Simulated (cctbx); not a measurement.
# Bonding in the diffraction of SrGa₂

SrGa₂ (space group P6/mmm, No. 191), a = 4.382 Å and c = 4.791 Å. Static structure factors of the conventional cell, from a PBE density from GPAW (a 450 eV cutoff and 6 × 6 × 5 k-points), are set against those of free spherical atoms at the same places. The geometry is the one relaxed with PBE. The right panel gives the relative changes of the structure factors for X-rays and for electrons, without the weakest reflections.

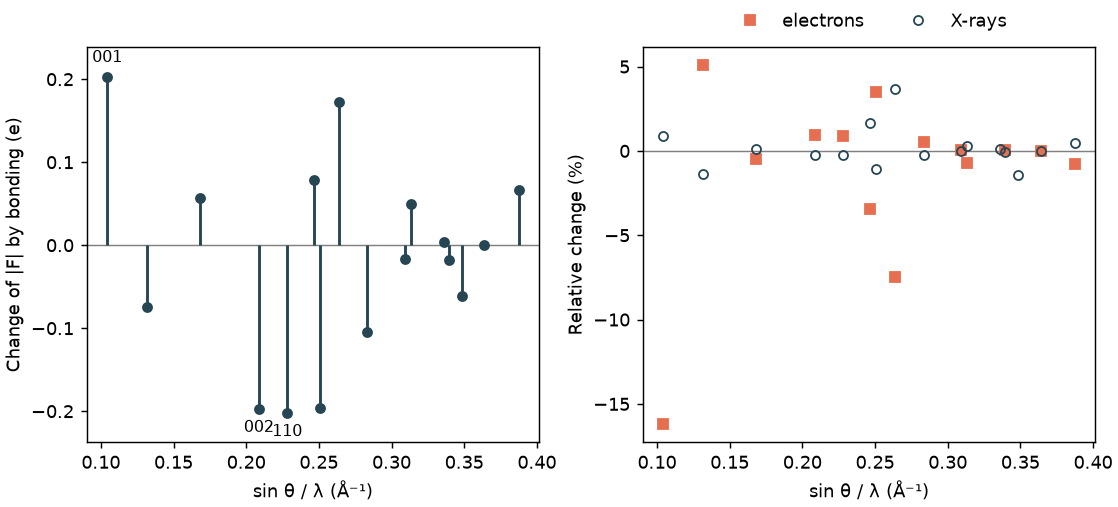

Among the reflections shown the largest change is on 001: |F| goes from 22.75 to 22.95 e, a change of +0.9 %. Electrons feel the nuclei and the electrons together, and at low angles the two nearly cancel, so the same change of density weighs more: for electrons the structure factor of 001 changes by −16.2 %, for X-rays by 0.9 %.

| reflection | d (Å) | free atoms (e) | crystal (e) | change (e) |
| --- | --- | --- | --- | --- |
| 001 | 4.792 | 22.75 | 22.95 | 0.203 |
| 100 | 3.795 | 5.53 | 5.45 | −0.075 |
| 101 | 2.975 | 57.48 | 57.54 | 0.057 |
| 002 | 2.396 | 78.78 | 78.58 | −0.197 |
| 110 | 2.191 | 76.53 | 76.33 | −0.202 |
| 102 | 2.026 | 4.78 | 4.86 | 0.078 |
| 111 | 1.993 | 18.31 | 18.11 | −0.196 |
| 200 | 1.897 | 4.68 | 4.85 | 0.173 |

The run says nothing on whether this crystal structure is the stable one.

Values given without a source come from calculations.

Measured cost of this study's runs, whether or not they are used above (SrGa2), all on 1 thread of Intel Xeon at 2.80GHz (Skylake/Cascade Lake), shared host:

| program | run | level | atoms | k-mesh | cutoff | wall time |
| --- | --- | --- | --- | --- | --- | --- |
| GPAW | SCF and density | PBE | 3 | 6×6×5 | 450 eV | 18 s |
| cctbx | structure factors | – | – | – | – | 0.41 s |

Each time is that of one step. Some steps read the files of earlier runs, which need not all be listed here.
